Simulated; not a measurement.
## Run report: ZrNH3ClOF2, geometry relaxation (part 1 of 2)

ZrNH3ClOF2, multiplicity 2, computed with UHF/def2-SVP.

The input holds or restrains some coordinates. It belongs to a series of runs on one base structure; here: pulled along the bonds that form and break, towards end B. Figures and captions count atoms from 1; the log counts them from 0 in places.

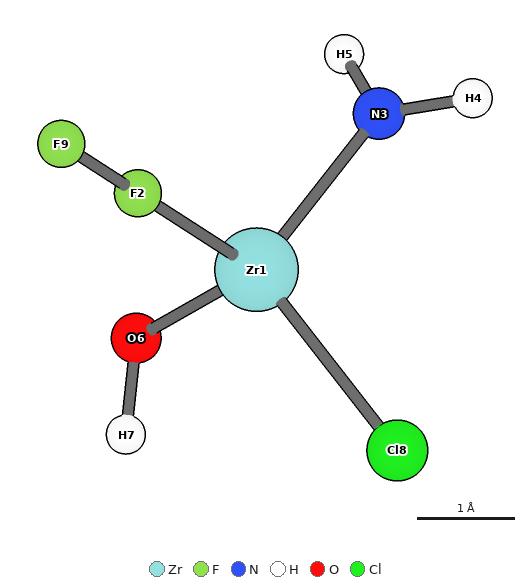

*The structure as given in the input (ball-and-stick view, seen at a tilt; atoms are numbered from 1 in the order of the input). Sticks mark near contacts.*

**Input file**
```yaml
crystal:
  periodic: [false, false, false]
  atoms:
    - { symbol: Zr, position_ang: [0.0, 0.0, 0.0] }
    - { symbol: F, position_ang: [0.0, 0.0, 2.23] }
    - { symbol: "N", position_ang: [2.084, 0.0, -0.7359] }
    - { symbol: H, position_ang: [2.5823, -0.918, -0.9166] }
    - { symbol: H, position_ang: [2.5853, 0.918, -0.9082] }
    - { symbol: O, position_ang: [-0.975, 1.6891, -0.6893] }
    - { symbol: H, position_ang: [-1.9328, 1.4584, -0.9117] }
    - { symbol: Cl, position_ang: [-1.1869, -2.0563, -0.8392] }
    - { symbol: F, position_ang: [0.0, 0.0, 3.67] }
magnetization:
  spin_polarized: true
  initial_magnetization: 1
basis:
  gaussian: { orbitals: def2-SVP }
hamiltonian:
  xc: hf
relax:
  f_tol: 0.15
  max_steps: 25
  restrain:
    - { distance: [1, 8], at: 1.14, k: 30.0 }
    - { distance: [0, 1], at: 3.18, k: 30.0 }
output:
  orbitals: {}
```

Run as:
```bash
dft run input.yaml --threads 4 --pin off --max-ram 5120MiB --backend cpu --events-out ev --progress --plain --runs-dir out
```

**The program's output**
```
The last accepted step is kept in [file] (removed where the run ends without a failure and the disk answers)
Engine: dft, x86_64-unknown-linux-gnu
Functional definition: HF
  exchange = exact_x
  correlation = 0
1255 factors; integrals over basis functions are off by at most 3.6e-4 eV
mean field evaluation 1: about -22727.9557 eV, gradient 4.2e1 eV
mean field evaluation 2: about -22727.9592 eV, gradient 4.2e1 eV
mean field evaluation 4: about -22736.2682 eV, gradient 4.6e0 eV
mean field evaluation 8: about -22736.5463 eV, gradient 2.2e-1 eV
mean field evaluation 16: about -22734.3417 eV, gradient 9.6e-1 eV
mean field evaluation 32: about -22732.7360 eV, gradient 5.3e0 eV
mean field evaluation 64: about -22736.5361 eV, gradient 5.7e-1 eV
mean field -22736.54661257 eV, -835.5526766272 hartree, gradient 1.3e-5 eV, S^2 0.758060; 1 other end points of the search recorded, 0 dependent functions left out
the calculation of the forces begins
reference -22736.54661257 eV, -835.5526766272 hartree; 33, 32 occupied and 87, 88 virtual orbitals, 1255 factors
relax step   1: F+E_penalty+E_count = -22736.54661257 eV  Δ(F+E_penalty+E_count) = +0.000e0 eV  max|allowed force component| = 1.914e1 eV/Å  E_restraint = 14.88750000 eV  max|allowed force component, restraints' pulls added| = 2.777e1 eV/Å  Δτ_max = 0.0000 Å  (206 SCF iters, accepted)
  distance F 1 - F 8 = 1.4400 Å
  distance Zr 0 - F 1 = 2.2300 Å
these checks for a lower state are left out or cut short: starts, cluster_reference, orbital_swaps, neighbouring_geometries, increment
1255 factors; integrals over basis functions are off by at most 3.7e-4 eV
mean field -22736.11677194 eV, -835.5368802755 hartree, gradient 2.3e-5 eV, S^2 0.770411; 1 other end points of the search recorded, 0 dependent functions left out
[... from here on the field's lines of each further geometry are left out, up to the last ...]
relax step   2: F+E_penalty+E_count = -22736.11677194 eV  Δ(F+E_penalty+E_count) = +4.298e-1 eV  max|allowed force component| = 1.783e1 eV/Å  E_restraint = 8.00335465 eV  max|allowed force component, restraints' pulls added| = 1.728e1 eV/Å  Δτ_max = 0.1935 Å  (120 SCF iters, accepted)
relax step   3: F+E_penalty+E_count = -22735.77789530 eV  Δ(F+E_penalty+E_count) = +3.389e-1 eV  max|allowed force component| = 5.698e0 eV/Å  E_restraint = 3.16785343 eV  max|allowed force component, restraints' pulls added| = 1.371e1 eV/Å  Δτ_max = 0.1979 Å  (127 SCF iters, accepted)
relax step   4: F+E_penalty+E_count = -22735.49750248 eV  Δ(F+E_penalty+E_count) = +2.804e-1 eV  max|allowed force component| = 1.884e0 eV/Å  E_restraint = 0.41436608 eV  max|allowed force component, restraints' pulls added| = 3.115e0 eV/Å  Δτ_max = 0.1934 Å  (72 SCF iters, accepted)
relax step   5: F+E_penalty+E_count = -22735.42371072 eV  Δ(F+E_penalty+E_count) = +7.379e-2 eV  max|allowed force component| = 4.777e0 eV/Å  E_restraint = 0.28354518 eV  max|allowed force component, restraints' pulls added| = 2.861e0 eV/Å  Δτ_max = 0.1909 Å  (55 SCF iters, accepted)
relax step   6: F+E_penalty+E_count = -22735.63305253 eV  Δ(F+E_penalty+E_count) = -2.093e-1 eV  max|allowed force component| = 2.893e0 eV/Å  E_restraint = 0.50816953 eV  max|allowed force component, restraints' pulls added| = 4.287e0 eV/Å  Δτ_max = 0.1922 Å  (67 SCF iters, rejected (line search))
relax step   7: F+E_penalty+E_count = -22735.60183146 eV  Δ(F+E_penalty+E_count) = -1.781e-1 eV  max|allowed force component| = 3.176e0 eV/Å  E_restraint = 0.31271149 eV  max|allowed force component, restraints' pulls added| = 1.877e0 eV/Å  Δτ_max = 0.0945 Å  (57 SCF iters, accepted)
relax step   8: F+E_penalty+E_count = -22735.68013172 eV  Δ(F+E_penalty+E_count) = -7.830e-2 eV  max|allowed force component| = 3.620e0 eV/Å  E_restraint = 0.28255555 eV  max|allowed force component, restraints' pulls added| = 9.737e-1 eV/Å  Δτ_max = 0.1000 Å  (56 SCF iters, accepted)
relax step   9: F+E_penalty+E_count = -22735.71540120 eV  Δ(F+E_penalty+E_count) = -3.527e-2 eV  max|allowed force component| = 4.072e0 eV/Å  E_restraint = 0.25818500 eV  max|allowed force component, restraints' pulls added| = 1.131e0 eV/Å  Δτ_max = 0.1461 Å  (54 SCF iters, accepted)
relax step  10: F+E_penalty+E_count = -22735.79151797 eV  Δ(F+E_penalty+E_count) = -7.612e-2 eV  max|allowed force component| = 3.022e0 eV/Å  E_restraint = 0.31593949 eV  max|allowed force component, restraints' pulls added| = 1.257e0 eV/Å  Δτ_max = 0.1065 Å  (57 SCF iters, accepted)
relax step  11: F+E_penalty+E_count = -22735.78245118 eV  Δ(F+E_penalty+E_count) = +9.067e-3 eV  max|allowed force component| = 3.856e0 eV/Å  E_restraint = 0.26327532 eV  max|allowed force component, restraints' pulls added| = 1.912e-1 eV/Å  Δτ_max = 0.2000 Å  (56 SCF iters, accepted)
relax step  12: F+E_penalty+E_count = -22735.78520793 eV  Δ(F+E_penalty+E_count) = -2.757e-3 eV  max|allowed force component| = 3.923e0 eV/Å  E_restraint = 0.25642718 eV  max|allowed force component, restraints' pulls added| = 1.580e-1 eV/Å  Δτ_max = 0.0726 Å  (51 SCF iters, accepted)
relax step  13: F+E_penalty+E_count = -22735.89916157 eV  Δ(F+E_penalty+E_count) = -1.140e-1 eV  max|allowed force component| = 1.087e0 eV/Å  E_restraint = 0.45173784 eV  max|allowed force component, restraints' pulls added| = 3.423e0 eV/Å  Δτ_max = 0.1952 Å  (65 SCF iters, rejected (line search))
relax step  14: F+E_penalty+E_count = -22735.78355143 eV  Δ(F+E_penalty+E_count) = +1.657e-3 eV  max|allowed force component| = 3.930e0 eV/Å  E_restraint = 0.25196772 eV  max|allowed force component, restraints' pulls added| = 2.637e-1 eV/Å  Δτ_max = 0.0429 Å  (48 SCF iters, accepted)
relax step  15: F+E_penalty+E_count = -22735.78561693 eV  Δ(F+E_penalty+E_count) = -2.066e-3 eV  max|allowed force component| = 3.825e0 eV/Å  E_restraint = 0.25180109 eV  max|allowed force component, restraints' pulls added| = 2.541e-1 eV/Å  Δτ_max = 0.0601 Å  (49 SCF iters, accepted)
relax step  16: F+E_penalty+E_count = -22735.88771965 eV  Δ(F+E_penalty+E_count) = -1.021e-1 eV  max|allowed force component| = 1.489e0 eV/Å  E_restraint = 0.40196085 eV  max|allowed force component, restraints' pulls added| = 2.536e0 eV/Å  Δτ_max = 0.1439 Å  (60 SCF iters, rejected (line search))
the calculation of the forces begins
reference -22735.80067433 eV, -835.5252639026 hartree; 33, 32 occupied and 87, 88 virtual orbitals, 1255 factors
relax step  17: F+E_penalty+E_count = -22735.80067433 eV  Δ(F+E_penalty+E_count) = -1.506e-2 eV  max|allowed force component| = 3.450e0 eV/Å  E_restraint = 0.26492518 eV  max|allowed force component, restraints' pulls added| = 7.306e-2 eV/Å  Δτ_max = 0.0719 Å  (50 SCF iters, accepted)
  distance F 1 - F 8 = 1.2727 Å
  distance Zr 0 - F 1 = 3.1869 Å
1255 factors; integrals over basis functions are off by at most 7.0e-4 eV
mean field evaluation 224: about -22735.7957 eV, gradient 3.7e-2 eV
mean field evaluation 256: about -22735.1642 eV, gradient 4.5e0 eV
mean field evaluation 288: about -22735.7874 eV, gradient 4.7e-1 eV
```

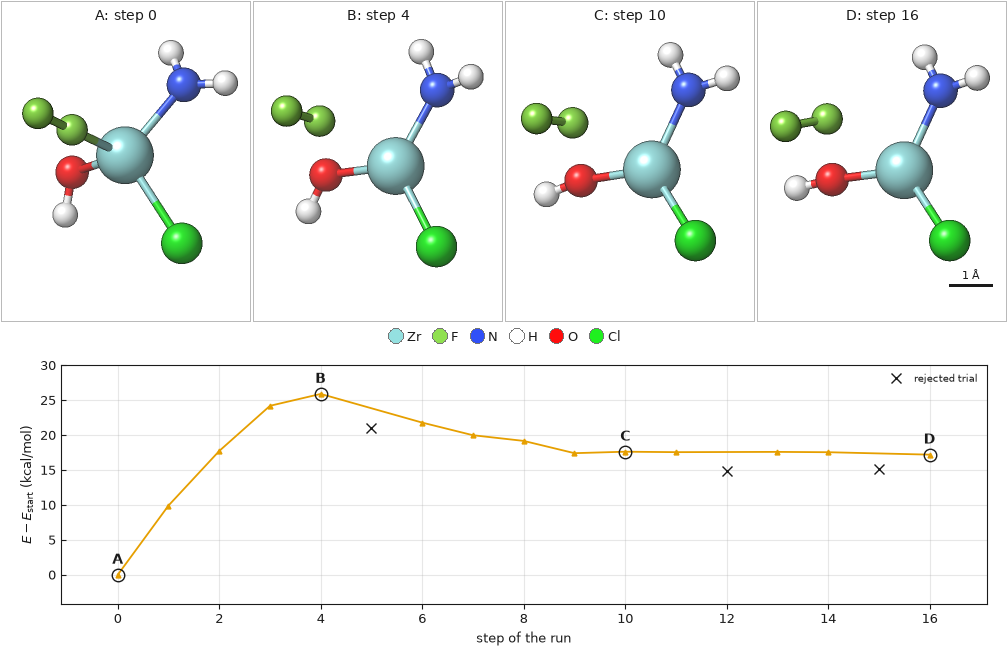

*Frames of the restrained relaxation (ball-and-stick view, seen at a tilt) above the curves, on which the letters mark them (the first geometry is step 0 here and step 1 in the log).*

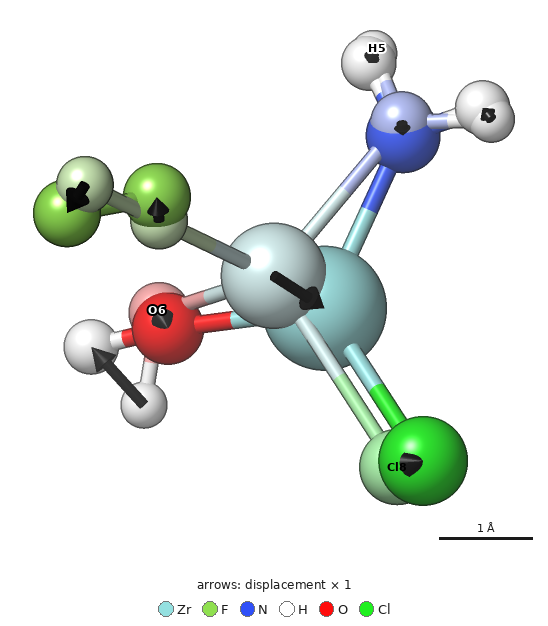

*Start (faint) and end (solid) with the displacements as black arrows, at true length (ball-and-stick view, seen at a tilt). The two geometries are laid on each other by the best rigid fit.*

The atom that moves furthest after the best rigid fit is H7 (0.85 Å). By element the largest moves are H 0.85 Å, Zr 0.79 Å, Cl 0.51 Å, F 0.41 Å, O 0.32 Å, N 0.16 Å. Distances before and after: Zr1–F2 2.230 → 3.187 Å, F2–F9 1.440 → 1.273 Å, Zr1–N3 2.210 → 2.049 Å, Zr1–O6 2.069 → 1.932 Å. Bonds break: Zr1–F2 (2.23 → 3.19 Å). Among the angles that change: Zr1–O6–H7 109.5° → 173.9°, O6–Zr1–Cl8 109.5° → 125.8°, H4–N3–H5 120.0° → 107.5°. Over 16 geometry steps the energy rises by 17.2 kcal/mol. The largest force component goes from 19 to 3.4 eV/Å. The line search rejected the trial steps at points 5, 12, 15 (counted from 0) and went back. (Atoms are counted from 1 in the order of the input.)

```
mean field -22735.80067433 eV, -835.5252639026 hartree, gradient 9.8e-6 eV, S^2 0.757177; 2 other end points of the search recorded, 0 dependent functions left out
the calculation of the forces begins
reference -22735.80067433 eV, -835.5252639026 hartree; 33, 32 occupied and 87, 88 virtual orbitals, 1255 factors
Total energy: -22735.80067433 eV, -835.5252639026 hartree
Atom 0 at    -0.063613    -0.232892    -0.751624 Å, force    -0.013938    -0.001350    -0.245003 eV/Å
Atom 1 at     0.206405     0.024056     2.413371 Å, force     1.831413    -0.287913    -3.239618 eV/Å
Atom 2 at     1.970995    -0.006487    -0.834941 Å, force    -0.027010    -0.019238     0.022339 eV/Å
Atom 3 at     2.650121    -0.747869    -0.887075 Å, force     0.009238     0.001665    -0.007289 eV/Å
Atom 4 at     2.474640     0.864302    -0.818064 Å, force     0.007088     0.008721    -0.008775 eV/Å
Atom 5 at    -1.074598     1.405422    -0.594593 Å, force    -0.008778     0.005980     0.030039 eV/Å
Atom 6 at    -1.647748     2.145049    -0.504414 Å, force     0.012795    -0.012430    -0.011542 eV/Å
Atom 7 at    -0.977433    -2.482883    -0.661234 Å, force     0.005307     0.000566     0.010261 eV/Å
Atom 8 at    -0.381868     0.122502     3.537675 Å, force    -1.816115     0.303999     3.449590 eV/Å
Dipole moment:     0.221511     0.643823     0.086127 e Å
```

**Trajectory as extended XYZ (Å, eV, eV/Å), 17 frames, from step=1 to step=17**
```
9
Properties=species:S:1:pos:R:3:forces:R:3 step=1 energy=-22736.54661
Zr    0.0000    0.0000    0.0000    1.4584   1.0109   0.7264
F     0.0000    0.0000    2.2300   -0.0576  -0.0073 -19.1413
N     2.0840    0.0000   -0.7359   -2.4506   0.0251   0.8530
H     2.5823   -0.9180   -0.9166   -0.5112   2.4709   0.2255
H     2.5853    0.9180   -0.9082   -0.5394  -2.4724   0.1405
O    -0.9750    1.6891   -0.6893   -1.3472  -3.7529   0.5437
H    -1.9328    1.4584   -0.9117    2.5633   1.1289   0.4719
Cl   -1.1869   -2.0563   -0.8392    0.8823   1.5970   0.6645
F     0.0000    0.0000    3.6700    0.0021  -0.0003  15.5158
9
Properties=species:S:1:pos:R:3:forces:R:3 step=2 energy=-22736.11677
Zr    0.0166    0.0042   -0.1928    1.1150   0.4362   2.7656
F    -0.0004   -0.0001    2.3190   -0.0081  -0.0080 -17.8266
N     2.0623    0.0003   -0.7301   -1.6515   0.1135  -0.0052
H     2.5766   -0.8956   -0.9141   -0.4216   1.9773   0.2497
H     2.5794    0.8958   -0.9067   -0.4147  -1.9841   0.1699
O    -0.9799    1.6609   -0.6861   -0.7647  -2.5750  -0.1218
H    -1.9191    1.4670   -0.9098    1.5061   0.9273   0.3295
Cl   -1.1786   -2.0413   -0.8345    0.6359   1.1116   0.2041
F     0.0000   -0.0001    3.7542    0.0037   0.0013  14.2347
9
Properties=species:S:1:pos:R:3:forces:R:3 step=3 energy=-22735.77789
Zr    0.0399    0.0024   -0.3892    0.1026  -0.4576   0.4554
F    -0.0073   -0.0025    2.4364    0.0353   0.0059  -5.6985
N     2.0329    0.0036   -0.7535    0.6476   0.1027  -0.1905
H     2.5717   -0.8624   -0.9078   -0.1985   1.2778   0.1112
H     2.5767    0.8646   -0.9029   -0.1349  -1.2204   0.0605
O    -0.9808    1.6218   -0.7070   -0.8542  -0.2169  -0.1360
H    -1.9095    1.4866   -0.9046    0.4605   0.6547   0.0611
Cl   -1.1670   -2.0230   -0.8418   -0.0549  -0.1482   0.0447
F     0.0003    0.0001    3.8696   -0.0034   0.0022   5.2921
9
Properties=species:S:1:pos:R:3:forces:R:3 step=4 energy=-22735.49750
Zr    0.0473   -0.0075   -0.5823   -0.4657  -0.4801  -0.1523
F    -0.0121   -0.0025    2.6041   -0.0152  -0.0011  -1.6572
N     2.0401    0.0070   -0.7584    0.6427   0.0536  -0.1291
H     2.5792   -0.8327   -0.9084    0.2780   0.3428   0.0303
H     2.5873    0.8381   -0.9047    0.3740  -0.2333   0.0079
O    -0.9983    1.6181   -0.7115    0.0931   0.3024   0.1020
H    -1.9101    1.5121   -0.9060   -0.6858   0.5155  -0.1219
Cl   -1.1759   -2.0414   -0.8438   -0.2298  -0.5036   0.0359
F    -0.0004    0.0000    3.9101    0.0087   0.0038   1.8844
```

Timing: the run behind this (9 atoms in its input) needed 19 s of wall time on 4 threads of AMD EPYC 9R45 (Zen 5), with a peak memory of 0.41 GiB. The host was shared, and the program was a development build.
